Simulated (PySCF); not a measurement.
Run report: C4H8N (charge +1), NMR shielding calculation

The run: NMR shielding calculation of C4H8N, charge +1, SMILES C#CC[NH2+]C. Method and program: GIAO PBE0/pcSseg-1 NMR shielding, non-relativistic, gas phase (PySCF 2.14.0).

The geometry comes from this level: GFN2-xTB, MD frame at 250 fs, 300 K. It belongs to a series of runs on one base structure; here: MD frame at 250 fs, 300 K. Figures and captions count atoms from 1; the log counts them from 0 in places.

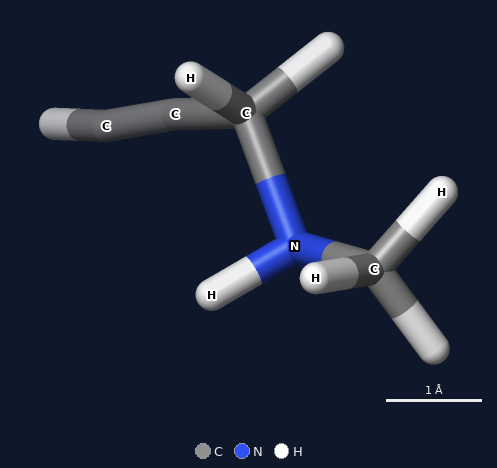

**Figure 1.** The structure as given in the input (stick view, seen at a tilt). Bond lengths as drawn: C–C 1.21 to 1.47 Å, C–H 1.06 to 1.12 Å, C–N 1.47 to 1.51 Å and H–N 1.03 to 1.04 Å.

Input
```
{"job": {"kind": "nmr", "xc": "PBE0", "basis": "pcSseg-1", "pop": false}, "charge": 1, "multiplicity": 1}
C      2.415300    -0.359700    -0.191500
C      1.300400    -0.564800     0.219600
C     -0.048500    -0.628500     0.788300
N     -0.835700     0.414300     0.038900
C     -2.257400     0.527300     0.409900
H      3.410100    -0.354200    -0.611900
H     -0.409900    -1.645100     0.485500
H     -0.031200    -0.521100     1.838800
H     -0.388300     1.280100     0.381600
H     -0.723300     0.268100    -0.982300
H     -2.759300     0.942600    -0.440000
H     -2.699100    -0.457300     0.500000
H     -2.368500     1.077500     1.336300
```

The first line tells a small driver script what to run in PySCF; the rest is the geometry in Å.

Launch command:
```bash
OMP_NUM_THREADS=1 python <driver script> task.json out
```

The program's output
```
coarse grid: 10368 points
cycle   1  E = -211.2851007593  dE =  8.213e-01  |g| = 4.342e-01  |ddm| = 3.127e+00
cycle   2  E = -211.2533474978  dE =  3.175e-02  |g| = 5.866e-01  |ddm| = 1.101e+00
cycle   3  E = -211.3313070844  dE = -7.796e-02  |g| = 1.458e-01  |ddm| = 5.851e-01
cycle   4  E = -211.3353740991  dE = -4.067e-03  |g| = 7.177e-02  |ddm| = 1.419e-01
cycle   5  E = -211.3365733951  dE = -1.199e-03  |g| = 1.151e-02  |ddm| = 4.811e-02
cycle   6  E = -211.3366002943  dE = -2.690e-05  |g| = 2.763e-03  |ddm| = 1.073e-02
cycle   7  E = -211.3366020055  dE = -1.711e-06  |g| = 6.171e-04  |ddm| = 2.921e-03
final grid: 98800 points
cycle   8  E = -211.3641070759  dE = -3.477e-05  |g| = 6.470e-03  |ddm| = 2.535e-02
cycle   9  E = -211.3641077963  dE = -7.205e-07  |g| = 6.377e-03  |ddm| = 9.739e-03
cycle  10  E = -211.3641173913  dE = -9.595e-06  |g| = 9.380e-04  |ddm| = 4.606e-03
cycle  11  E = -211.3641175710  dE = -1.797e-07  |g| = 3.534e-04  |ddm| = 8.944e-04
cycle  12  E = -211.3641175968  dE = -2.586e-08  |g| = 1.407e-04  |ddm| = 3.053e-04
cycle  13  E = -211.3641176014  dE = -4.531e-09  |g| = 2.334e-05  |ddm| = 1.035e-04
cycle  14  E = -211.3641176015  dE = -1.129e-10  |g| = 6.316e-06  |ddm| = 2.093e-05
```

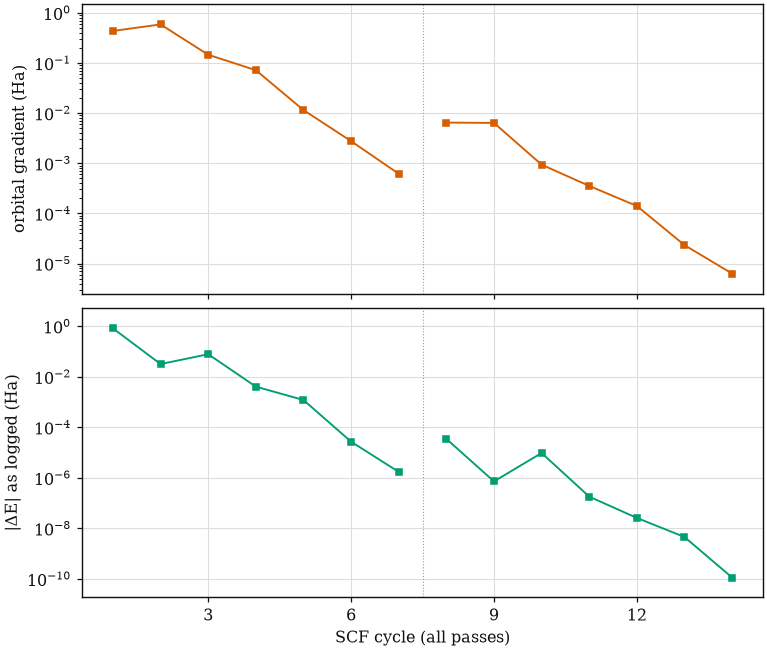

**Figure 2.** Convergence of the self-consistent field: orbital gradient and size of the energy change against the SCF cycle. The dotted line marks the change from a coarse to the final integration grid. The first 7 cycles use a coarse grid, the final grid takes over at cycle 8, and the field converges after 14 cycles in all.

```
converged SCF energy = -211.3641176015

GIAO shielding tensors (ppm)
atom      isotropic    diamagn.    paramagn.     s11        s22        s33       span
  0 C       88.425     259.106    -170.682     12.287     19.284    233.703    221.416
  1 C      111.754     265.058    -153.304     15.356     23.348    296.559    281.202
  2 C      140.724     250.456    -109.733    115.006    130.932    176.233     61.227
  3 N      190.525     322.766    -132.242    163.164    197.768    210.642     47.478
  4 C      152.589     243.607     -91.018    126.364    136.572    194.830     68.466
  5 H       27.759      30.875      -3.116     23.170     23.208     36.899     13.730
  6 H       26.672      27.660      -0.988     21.666     26.618     31.732     10.065
  7 H       27.943      28.745      -0.802     23.102     27.842     32.886      9.784
  8 H       26.049      32.103      -6.053     19.517     25.077     33.554     14.037
  9 H       26.336      32.103      -5.767     19.261     25.328     34.418     15.157
 10 H       28.526      26.198       2.328     23.821     26.096     35.661     11.839
 11 H       28.639      26.723       1.916     24.356     27.046     34.515     10.159
 12 H       28.314      25.851       2.464     23.907     25.940     35.097     11.190
```

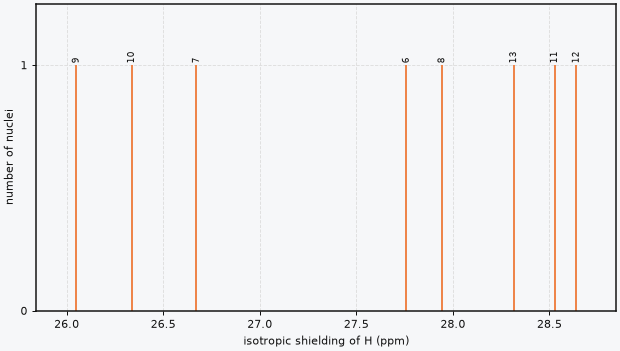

**Figure 3.** Isotropic shieldings of the hydrogen nuclei in this fixed geometry, labelled by atom number; shielding grows to the right, so chemical shift grows to the left. The least shielded is H9 (26.0 ppm), the most shielded H12 (28.6 ppm).

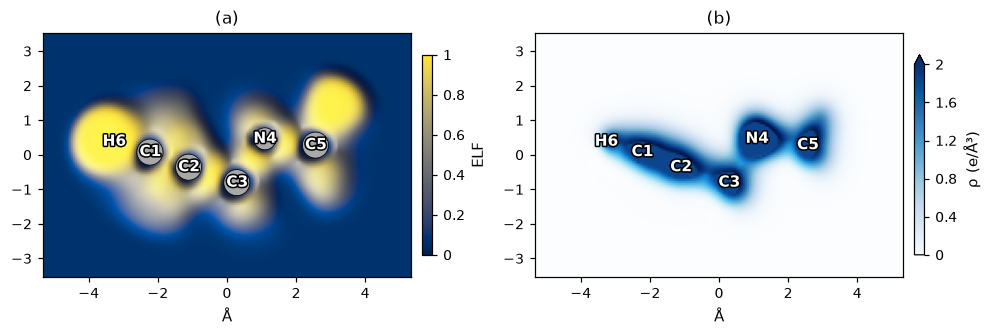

**Figure 4.** (a) ELF; (b) electron density on the plane of atoms C3, N4 and C5. Grey discs, where drawn, cover atomic cores. C–C (1.21 Å): ρ is about 2.7 e/Å³ halfway; the ELF peaks at about 0.85 between the atoms (a multiple bond by its length, whose ELF region spreads away from the axis). C–H (1.08 Å): ρ at the midpoint is about 2.1 e/Å³; the ELF climbs to about 1 towards the hydrogen, as it does in any bond to H; a covalent bond by its length.

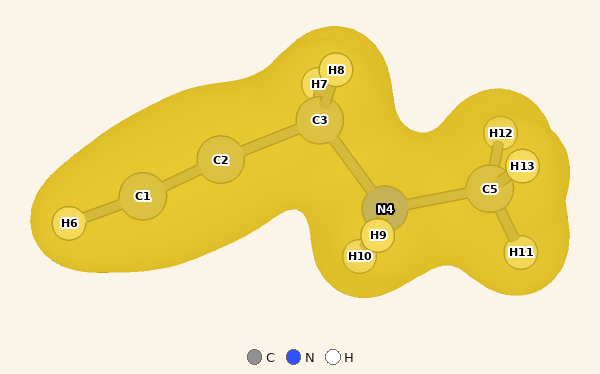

**Figure 5.** Isosurface of the electron density at 0.2 e/Å³ (yellow), seen face on. At this value the surface is in one piece. On the grid the lowest density along these lines, outside the cores, is 2.7 e/Å³ (C–C, 1.21 Å), 1.7 e/Å³ (C–N, 1.47 Å), 2.2 e/Å³ (N–H, 1.03 Å) and 2 e/Å³ (C–H, 1.06 Å).

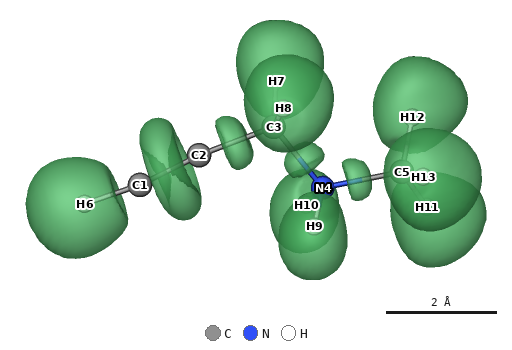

**Figure 6.** Isosurface of the ELF at 0.8 (green), seen at a tilt. Core shells and regions of very low density are left out. The ELF exceeds this value in two regions between bonded C–C atoms (shared pairs), two regions between bonded C–N atoms (shared pairs) and eight regions around hydrogen nuclei. Values along the shortest contacts: C–C (1.21 Å): the ELF peaks at about 0.85 between the atoms; a multiple bond by its length, whose ELF region spreads away from the axis. C–N (1.47 Å): the ELF peaks at about 0.95 between the atoms (a covalent bond).

Key numbers

| quantity | value |
| --- | --- |
| outcome | converged |
| total energy | −211.364118 hartree |
| HOMO | −12.60 eV |
| LUMO | −4.81 eV |
| isotropic shielding, C | 88.4 to 152.6 ppm |
| isotropic shielding, N | 190.5 ppm |
| isotropic shielding, H | 26.0 to 28.6 ppm |
| hardware | 1 CPU thread, shared host |
| wall time | 34 s |
| peak memory | 0.55 GiB |

Hardware used: one thread of Intel Xeon at 2.5 GHz. The machine was shared with other jobs.
